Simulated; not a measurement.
**InGaN$_{2}$: single-point calculation**

System: InGaN$_{2}$ (I-42d, 8 atoms in the cell).
Method: DFT, PBE, plane waves, PAW, no spin polarisation.

The structure was made by a generator, so it may or may not be a known phase.

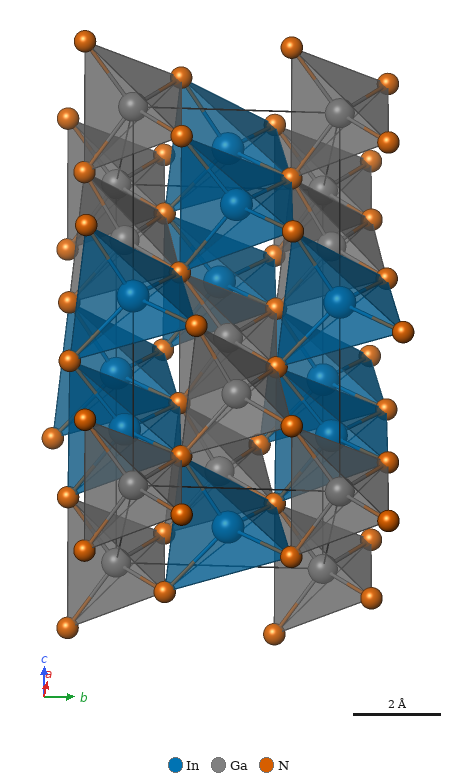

Figure 1. The input geometry (polyhedral view of the cell 2 times as large as that of the calculation, set on its symmetry axes, seen at an oblique angle; polyhedra are completed across the faces of the cell).

Key numbers

```tsv
quantity	value
outcome	converged
space group (tolerance 0.01 Å)	I-42d (122)
electrons treated	72
free energy	−20298.8432 eV
Fermi energy	9.248 eV
gap on the k-point mesh	0.32 eV
pressure	0.02 GPa
largest force (length of the vector)	0.004 eV/Å
hardware	4 threads of Arm Neoverse V2, 24 GiB of memory available, shared host
wall time	8.9 s (CPU time 35 s)
peak memory	0.76 GiB
```

Notes

Settings chosen away from the usual ones: basis.ecutrho_ratio set to 8; scf.occupations.width removed; scf.occupations.method set to tetrahedron_uncorrected (from gaussian).

The input
```yaml
crystal:
  lattice:
    - [-2.4089911, 2.4089911, 4.7385441]
    - [2.4089911, -2.4089911, 4.7385441]
    - [2.4089911, 2.4089911, -4.7385441]
  atoms:
    - { symbol: In, position: [0.5, 0.5, 0.0] }
    - { symbol: In, position: [0.25, 0.75, 0.5] }
    - { symbol: Ga, position: [0.0, 0.0, 0.0] }
    - { symbol: Ga, position: [0.75, 0.25, 0.5] }
    - { symbol: "N", position: [0.875, 0.339434, 0.964434] }
    - { symbol: "N", position: [0.375, 0.910566, 0.035566] }
    - { symbol: "N", position: [0.660566, 0.625, 0.535566] }
    - { symbol: "N", position: [0.089434, 0.125, 0.464434] }
basis:
  ecutwfc: 420
  ecutrho_ratio: 8
kpoints:
  mp_grid: { grid: [10, 10, 10] }
hamiltonian:
  xc: pbe
scf:
  occupations: { method: tetrahedron_uncorrected }
output:
  forces: true
  eigenvalues: true
  stress: true
```

Run as:
```bash
dft run input.yaml --threads 4 --pin off --max-ram 8192MiB --backend cpu --events-out ev --progress --plain --runs-dir out
```

What the program printed
```
Engine: dft, aarch64-unknown-linux-gnu
Pseudopotentials: kind: paw
Pseudopotential: In, paw, valence charge 13, recommended cutoff 420 eV (normal), In.paw
Pseudopotential: Ga, paw, valence charge 13, recommended cutoff 420 eV (normal), Ga.paw
Pseudopotential: N, paw, valence charge 5, recommended cutoff 420 eV (normal), N.paw
Functional definition: PBE
  parameter kappa = 0.804
  parameter beta = 0.06672455060314922
  exchange = pbe_x(kappa = kappa, mu = beta*pi^2/3)
  correlation = pbe_c(beta = beta)
Crystal: 8 atoms, lattice volume = 109.996 Å³
Basis set: ecut = 420 eV, 2107 PW (Γ), exchange–correlation on 120×120×120 points (8 copies of the dense FFT grid, shifted against one another)
Bands: 44, of which v1, the nominal top of the filled ones, is band 36 counted from 1 (35 counted from 0)
Symmetry: 8 space group operations
Space group: I-42d (ITA 122), of the structure as read, at distance tolerance 4.8e-5 Å
k-points: 102 of 1000 (time reversal used)
Non-local potential: In, projectors of the file, l = 0: 2, l = 1: 2, l = 2: 2, l = 3: 2
Non-local potential: Ga, projectors of the file, l = 0: 2, l = 1: 2, l = 2: 3, l = 3: 1
Non-local potential: N, projectors of the file, l = 0: 2, l = 1: 2, l = 2: 1
PAW form: soft (Blöchl's): semilocal exchange-correlation on the pseudo side does not see the compensation charge
PAW one-centre angular grid: In, 590 points (default); XC on 64 Gauss nodes
PAW one-centre angular grid: Ga, 590 points (default); XC on 64 Gauss nodes
PAW one-centre angular grid: N, 110 points (default); XC on 64 Gauss nodes
Initial density: superposition of atomic densities (neutral atoms: chi_scale 0, normalization atom), corrected by the library's trained network
Initial wavefunctions: pseudopotential atomic-orbital guess
Functional: x = pbe(κ = 0.804, μ = 0.2195149727645171), c = pbe(β = 0.06672455060314922)
SCF iter   1: F=—  HF=-20298.843442 eV  |F-HF|=—  |Δ(HF+E_count)|=         —  Δρ=2.15e-3  dr2=5.38e-3  ethr=1.77e-3  ⟨swp⟩=6.9  Hψ=17241  notcnv=0
preconditioner: auto → Resta (q_TF=auto, 2.542 Å⁻¹)  ε∞=4.8  [insulator: Δε(μ)=0.302 eV  Ē_g=15.408 eV  n_scr=30 (ndim 8)  ℏωp=30.0 eV  f_vac=0.002  ε∞_Penn≈4.8]
SCF iter   2: F=—  HF=-20298.843001 eV  |F-HF|=—  |Δ(HF+E_count)|=   4.42e-4  Δρ=9.14e-4  dr2=5.93e-4  ethr=7.48e-6  ⟨swp⟩=2.6  Hψ=9543  notcnv=0  defer=320
SCF iter   3: F=—  HF=-20298.843108 eV  |F-HF|=—  |Δ(HF+E_count)|=   1.08e-4  Δρ=3.81e-4  dr2=1.45e-4  ethr=8.23e-7  ⟨swp⟩=2.8  Hψ=7559  notcnv=0  defer=320
SCF iter   4: F=—  HF=-20298.843151 eV  |F-HF|=—  |Δ(HF+E_count)|=   4.23e-5  Δρ=8.70e-5  dr2=9.28e-6  ethr=2.02e-7  ⟨swp⟩=2.3  Hψ=7981  notcnv=0  defer=320
SCF iter   5: F=—  HF=-20298.843192 eV  |F-HF|=—  |Δ(HF+E_count)|=   4.18e-5  Δρ=5.84e-5  dr2=2.54e-6  ethr=1.29e-8  ⟨swp⟩=2.9  Hψ=8535  notcnv=0  defer=320
SCF iter   6: F=—  HF=-20298.843194 eV  |F-HF|=—  |Δ(HF+E_count)|=   1.94e-6  Δρ=9.30e-6  dr2=1.02e-7  ethr=3.53e-9  ⟨swp⟩=3.0  Hψ=6454  notcnv=0  defer=320
SCF iter   7: F=-20298.843194 eV  HF=-20298.843194 eV  |F-HF|=2.66e-9  |Δ(HF+E_count)|=   1.08e-7  Δρ=1.42e-6  dr2=2.56e-9  ethr=1.39e-10  ⟨swp⟩=6.4  Hψ=15253  notcnv=0
SCF 1 converged in 7 iterations: F = -20298.843194 eV  dr2 = 2.56e-9
  greatest PAW one-centre occupation: 0.995 electrons in one spin orbital (limit 2), on the Ga atom at site 3 (counted from 0), in its partial waves of l = 2
```

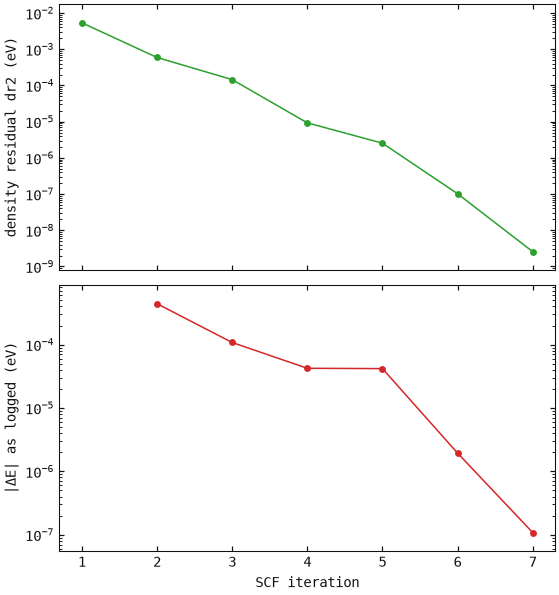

Figure 2. Convergence of the self-consistent field: density residual dr2 and size of the energy change against the SCF iteration. The residual falls at every step.

```
SCF converged after 7 iterations
Free energy (F): -20298.843194 eV
Harris-Foulkes:  -20298.843194 eV  (|F-HF|=2.66e-9)
Internal energy: -20298.843194 eV  (E = F + TS)
E sigma→0 (E₀):  -20298.843194 eV
Fermi energy:    9.247724 eV
--- Per-component energies (eV) ---
  E_band       = -36.613664
  E_kinetic    = 1236.084104
  E_local      = -6566.979955  (includes V_loc(G=0)·N_el)
  E_nonlocal   = 1778.409459
  E_hartree    = 2829.909249
  E_xc         = -804.700532
  E_vxc        = -615.230855  (∫ρ·V_xc dr)
  E_paw        = -12810.688450  (= ΣΔE_a)
  E_vpaw       = -1528.715312  (= ΣTr[D̂ρ^β])
  E_aug_tail   = 0.000004  (compensation charges beyond the density's cutoff)
  E_ewald      = -5960.877073
  E_smearing   = -0.000000  (= −TS)
  E_closure    = 0.000000  (closes the sum)
  Σ components = -20298.843194   (vs F -20298.843194, Δ=0.00e0)
--- Forces (eV/Å), atoms counted from 1 ---
  atom   1  In    -0.00000000     0.00000000     0.00000000
  atom   2  In    -0.00000000    -0.00000000     0.00000000
  atom   3  Ga    -0.00000000    -0.00000000     0.00000000
  atom   4  Ga    -0.00000000     0.00000000     0.00000000
  atom   5  N      0.00357479     0.00000000    -0.00000000
  atom   6  N     -0.00357479    -0.00000000     0.00000000
  atom   7  N     -0.00000000    -0.00357479     0.00000000
  atom   8  N     -0.00000000     0.00357479     0.00000000
  max |Σ_I F_I| component: 5.98e-17 eV/Å
--- Stress (GPa, compression-positive) ---
        0.022280       0.000000       0.000000
        0.000000       0.022280      -0.000000
        0.000000      -0.000000       0.020220
  P = ⅓ Tr σ = 0.0216 GPa (0.216 kbar)
--- Band table (eV; the first three rows and the last of 102) ---
  k-point 0: bands = ["-5.7687", "-5.4896", "-5.4423", "-5.4423", "-4.1957", "-4.1957", "-4.1763", "-4.1058", "-4.0431", "-4.0313", "-4.0283", "-4.0283", "-3.9122", "-3.8725", "-3.8709", "-3.8609", "-3.8609", "-3.8607", "-3.8513", "-3.8061", "-3.7574", "-1.9615", "-1.7487", "-1.7487", "3.2385", "4.1429", "4.7197", "5.9036", "5.9036", "6.0605", "6.2010", "7.0477", "7.0477", "9.2086", "9.2086", "9.2477", "9.5680", "12.2516", "14.8950", "14.9600", "14.9600", "16.2935", "17.0275", "18.0426"]
  k-point 1: bands = ["-5.7419", "-5.4882", "-5.4436", "-5.4327", "-4.1878", "-4.1661", "-4.1506", "-4.0961", "-4.0587", "-4.0550", "-4.0168", "-4.0078", "-3.9113", "-3.8907", "-3.8840", "-3.8764", "-3.8617", "-3.8581", "-3.8579", "-3.8057", "-3.7628", "-1.9256", "-1.8189", "-1.8138", "3.2552", "4.0506", "4.6787", "5.7690", "5.7969", "6.3608", "6.4939", "6.9843", "7.2024", "8.2911", "9.1061", "9.1807", "10.4218", "12.5939", "14.8194", "15.0228", "15.2435", "16.0009", "16.7520", "17.6905"]
  k-point 2: bands = ["-5.6881", "-5.4964", "-5.4404", "-5.4063", "-4.1655", "-4.1414", "-4.0884", "-4.0803", "-4.0689", "-4.0144", "-4.0110", "-3.9964", "-3.9230", "-3.9194", "-3.9176", "-3.8958", "-3.8622", "-3.8532", "-3.8437", "-3.8027", "-3.7731", "-2.0115", "-1.9895", "-1.8261", "3.2310", "3.7345", "4.5081", "5.7709", "6.1796", "6.2671", "6.9286", "7.1892", "7.4832", "7.6490", "8.6879", "9.0914", "11.3768", "13.2940", "14.7057", "15.1567", "15.3380", "15.4848", "16.5099", "17.6940"]
  k-point 101: bands = ["-5.5216", "-5.5216", "-5.4642", "-5.4642", "-4.1004", "-4.1004", "-4.0638", "-4.0638", "-4.0535", "-4.0535", "-4.0001", "-4.0001", "-3.9002", "-3.9002", "-3.8581", "-3.8581", "-3.8197", "-3.8197", "-3.7500", "-3.7500", "-3.4023", "-3.4023", "-2.0258", "-2.0258", "3.7640", "3.7640", "5.8181", "5.8181", "6.7682", "6.7682", "7.0449", "7.0449", "7.8487", "7.8487", "8.1148", "8.1148", "12.5468", "12.5468", "12.6052", "12.6052", "15.6631", "15.6631", "16.1211", "16.1211"]
```

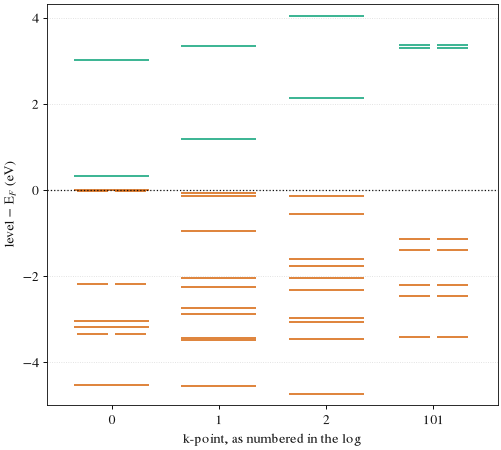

Figure 3. Kohn–Sham levels near the Fermi level (dotted) at the few k-points that the log prints; levels within 0.02 eV of each other stand side by side. Among these points the highest filled and lowest empty levels are 0.32 eV apart, which is the gap on the mesh.
